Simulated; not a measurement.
```yaml
atoms:
  - { symbol: W, position_ang: [0.3185, 0.3106, -1.1056] }
  - { symbol: O, position_ang: [0.1936, 0.2692, 1.1014] }
  - { symbol: C, position_ang: [-0.6018, -0.5651, 1.6943] }
  - { symbol: C, position_ang: [-0.5414, -0.4787, 3.2266] }
  - { symbol: O, position_ang: [-1.3532, -1.3862, 1.1441] }
  - { symbol: H, position_ang: [-1.3320, -1.1031, 3.6823] }
  - { symbol: H, position_ang: [-0.6445, 0.5737, 3.5594] }
  - { symbol: H, position_ang: [0.4507, -0.8302, 3.5788] }
  - { symbol: C, position_ang: [0.4489, 0.3690, -3.0928] }
  - { symbol: O, position_ang: [0.5130, 0.3899, -4.2705] }
  - { symbol: C, position_ang: [2.3659, 0.4019, -1.0124] }
  - { symbol: O, position_ang: [3.5348, 0.4678, -1.0263] }
  - { symbol: C, position_ang: [-1.7478, 0.2064, -1.2713] }
  - { symbol: O, position_ang: [-2.8977, 0.1638, -1.4553] }
  - { symbol: C, position_ang: [0.2666, 2.3616, -1.0907] }
  - { symbol: O, position_ang: [0.2539, 3.5310, -1.1477] }
  - { symbol: C, position_ang: [0.3639, -1.7625, -1.1890] }
  - { symbol: O, position_ang: [0.4087, -2.9190, -1.3255] }
```

Geometry: PBE-D4/def2-SVP; core potentials replace the inner electrons of W.

These are results of an electronic-structure code, RKS PBE0-D4/def2-SVP, not measurements.

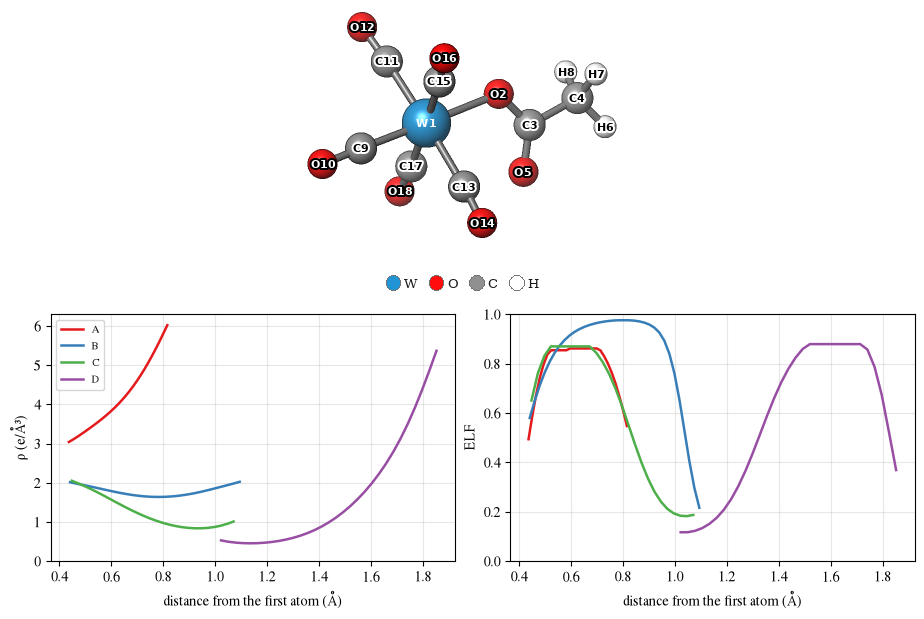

C₇H₃O₇W (charge −1). Electron density and electron localisation function along straight lines between neighbouring atoms. The curves leave out the atomic cores. The structure is drawn too.

Q: Which curve belongs to which contact (C–C, C–O, C–W and W–O)? The first atom named is at distance zero.

A: Curve A: C–O (1.17 Å): ρ is about 3.7 e/Å³ halfway; the ELF peaks at about 0.85 between the atoms; a short, multiple covalent bond. Curve B: C–C (1.54 Å): the density is about 1.6 e/Å³ at the midpoint; the ELF peaks at about 1 between the atoms, as expected for localised, covalent bonding. Curve C: C–W (1.99 Å): the density is about 0.87 e/Å³ at the midpoint; the ELF peaks at about 0.85 in the valence shell of C, 0.5 Å from its nucleus, and is about 0.20 at the midpoint. Curve D: W–O (2.21 Å): ρ at the midpoint is about 0.46 e/Å³; the ELF peaks at about 0.90 in the valence shell of O, 0.7 Å from its nucleus, and is about 0.15 at the midpoint.

Cost: the PBE0-D4/def2-SVP single point behind this (18 atoms in its input) needed 4.8 s on 4 threads of Intel Xeon 6975P-C. Launch command: `dft run in.yaml --threads 4 --pin off --events-out ev --progress --plain --max-ram 6963MiB`. The host was shared, so the time is rough. The program was a development build.
